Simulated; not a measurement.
# Calculations on ZnSiH5OCl

Part 1: Relaxation

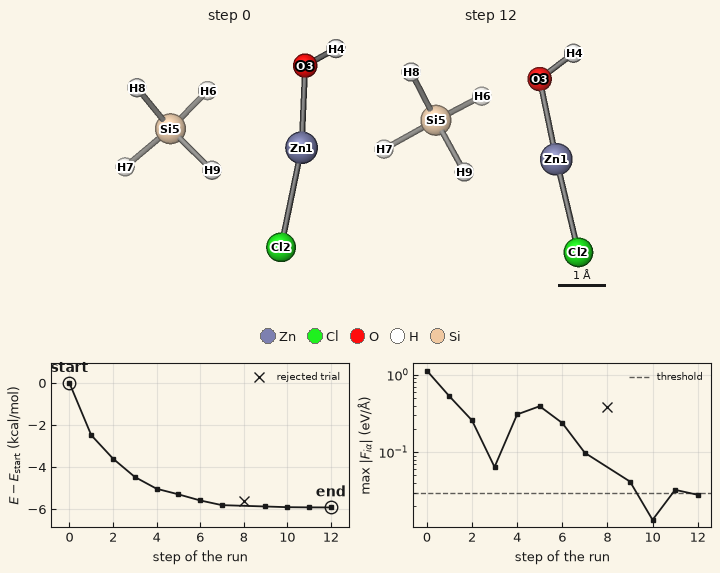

First and last geometry of a relaxation of ZnSiH5OCl, with the history of the run. The picture is a ball-and-stick view, seen at a tilt.

The run was meant to prepare an end point of a later path (reaction) calculation, from a guessed geometry; whether the relaxed structure still is that end point isn't judged here.

Level of theory: RKS B3LYP-D4/def2-SVP.

The input:
```yaml
crystal:
  periodic: [false, false, false]
  atoms:
    - { symbol: Zn, position_ang: [0.554487, 0.025146, 0.14939] }
    - { symbol: Cl, position_ang: [1.063918, 0.031528, 2.292388] }
    - { symbol: O, position_ang: [-0.102942, 0.135953, -1.50224] }
    - { symbol: H, position_ang: [0.031617, -0.659329, -2.039224] }
    - { symbol: Si, position_ang: [-2.783191, -0.546709, 1.129136] }
    - { symbol: H, position_ang: [-2.873077, -1.67739, 0.160111] }
    - { symbol: H, position_ang: [-3.571013, -0.877072, 2.35617] }
    - { symbol: H, position_ang: [-3.323194, 0.69724, 0.504839] }
    - { symbol: H, position_ang: [-1.371706, -0.337467, 1.507729] }
basis:
  gaussian: { orbitals: def2-SVP }
hamiltonian:
  xc: b3lyp
  dispersion: d4
relax:
  f_tol: 0.03
  max_steps: 50
```

Run as
```bash
dft run input.yaml --threads 2 --pin off --max-ram 3072MiB --backend cpu --events-out ev --progress --plain --runs-dir out
```

**Did the run converge, and what did it change?**

It converged. The energy falls by 5.91 kcal/mol in 11 accepted moves (12 points after the start). The largest force component goes from 1.1 to 0.028 eV/Å. The line search rejected the trial step at point 8 of the run, counted from 0. Cl2 moves most after the best rigid fit: 0.85 Å. By element the largest moves are Cl 0.85 Å, O 0.73 Å, H 0.52 Å, Zn 0.31 Å, Si 0.21 Å. Near-neighbour distances that change, for instance: Zn1–Si5 3.525 → 3.327 Å, Zn1–H9 2.385 → 2.287 Å, Zn1–Cl2 2.203 → 2.113 Å, Si5–H9 1.476 → 1.506 Å. Among the angles between lasting bonds that change: Cl2–Zn1–O3 170.9° → 175.8°, H7–Si5–H9 108.9° → 105.3°, H6–Si5–H8 109.8° → 113.2°. The run took 18 s on 2 threads of AMD EPYC 9R45 96-Core Processor (Zen 5), with other jobs on the host, peak memory 0.27 GiB.

Limits of the set-up: the start holds two separate molecules, 2.4 Å apart at their closest, whose relative position is a soft coordinate.

Part 2: Relaxation

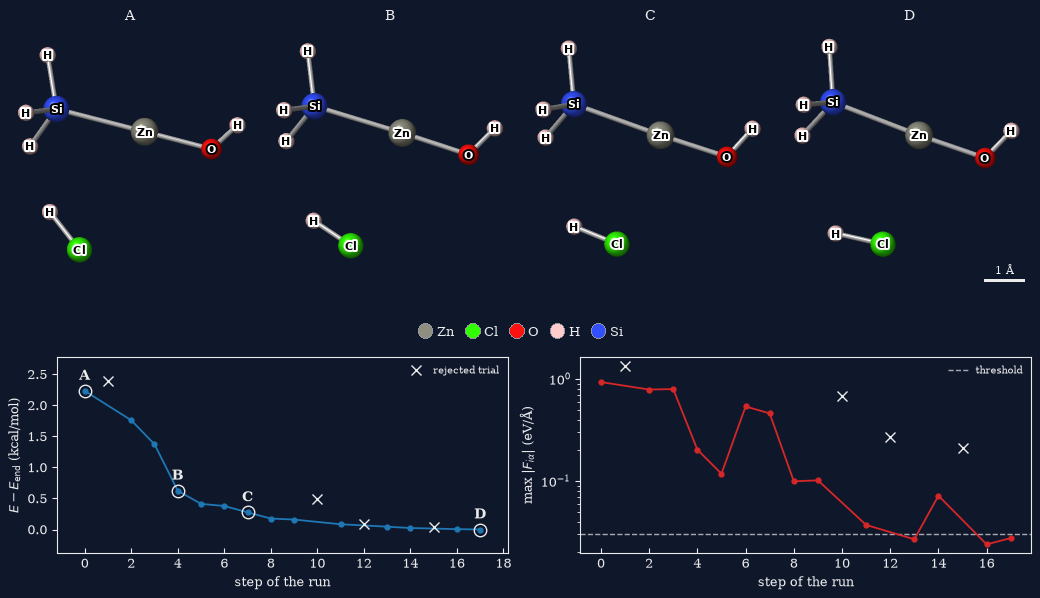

Frames of a relaxation of ZnSiH₅OCl, marked on the history of the run. A ball-and-stick model, seen face on.

The run was meant to prepare an end point of a later path (reaction) calculation, from a guessed geometry; whether the relaxed structure still is that end point isn't judged here.

All numbers below come from RKS B3LYP-D4/def2-SVP. (no spin polarisation; force threshold 0.03 eV/Å; at most 50 steps)

Question: What happens along the run?

Answer: The energy falls by 2.23 kcal/mol in 13 accepted moves (17 points after the start). Largest force component: 0.93 eV/Å at the start, 0.028 eV/Å at the end. The line search rejected the trial steps at points 1, 10, 12, 15 of the run, counted from 0. The forces were under the threshold at step 13 (counted from 0), but the run went on from there. The atom that moves furthest after the best rigid fit is the Cl atom (0.61 Å). By element the largest moves are Cl 0.61 Å, H 0.58 Å, O 0.36 Å, Zn 0.20 Å, Si 0.19 Å. Some distances before and after: Cl–Zn 3.437 → 2.922 Å, Cl–H 1.337 → 1.293 Å, Si–Zn 2.335 → 2.354 Å, O–Zn 1.786 → 1.792 Å. From step 0 to 4: the Cl atom moves most (0.32 Å), energy −1.61 kcal/mol. From step 4 to 7: Cl and H atoms move most (0.16 Å), energy −0.35 kcal/mol. From step 7 to 17: Cl and H atoms move most (0.20 Å), energy −0.28 kcal/mol.

```
step  E − E(0), kcal/mol  largest force component, eV/Å      note
   0                0.00                         0.9312          
   1                0.17                         1.3476  rejected
   2               -0.47                         0.7865          
   3               -0.86                         0.7946          
   4               -1.61                         0.2028          
   5               -1.82                         0.1177          
   6               -1.85                         0.5372          
   7               -1.96                         0.4597          
   8               -2.06                         0.0993          
   9               -2.07                         0.1014          
  10               -1.74                         0.6779  rejected
  11               -2.15                         0.0371          
  12               -2.15                         0.2671  rejected
  13               -2.19                         0.0268          
  14               -2.21                         0.0718          
  15               -2.20                         0.2113  rejected
  16               -2.23                         0.0239          
  17               -2.23                         0.0276
```

Part 3: Path

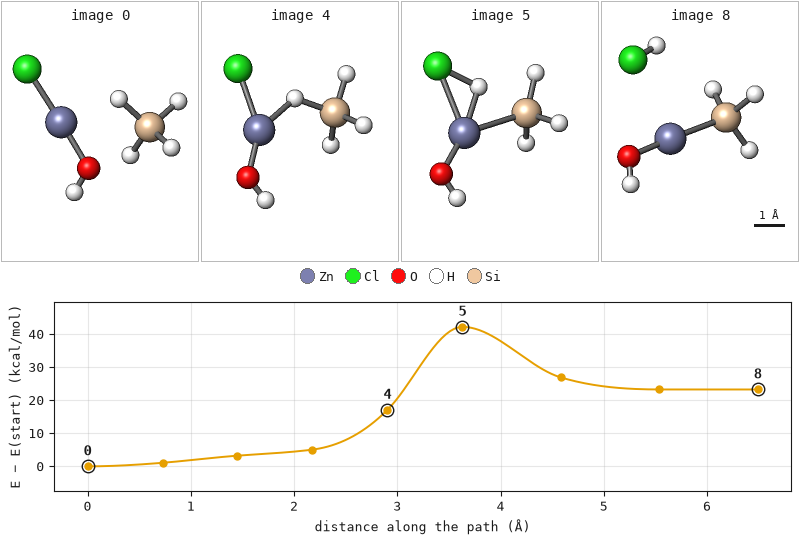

NEB run on ZnSiH5OCl, made up at the start of ZnHOCl and SiH4. Images are numbered from 0 (start) to 8 (end). A ball-and-stick model, seen at a tilt.

Computed with RKS B3LYP-D4/def2-SVP. Set-up: 7 movable images; climbing image; force threshold 0.05 eV/Å; iteration limit 60; starting path through a guess of the saddle point.

Describe the mechanism and the energy profile.

The highest point, image 5, lies 42.2 kcal/mol above the start and 18.9 kcal/mol above the end; the end is at +23.3 kcal/mol relative to the start. Breaking: H–Si (1.51 → 3.35 Å), Cl–Zn (2.11 → 2.92 Å). Forming: Cl–H (3.37 → 1.29 Å), Si–Zn (3.33 → 2.35 Å). The band converged in 30 iterations, with a climbing image at the top. At the top, the vibrational analysis gives one imaginary mode (946i cm⁻¹), as a transition state must have.

Limits of the set-up: the start holds two separate molecules, 2.3 Å apart at their closest, whose relative position is a soft coordinate.
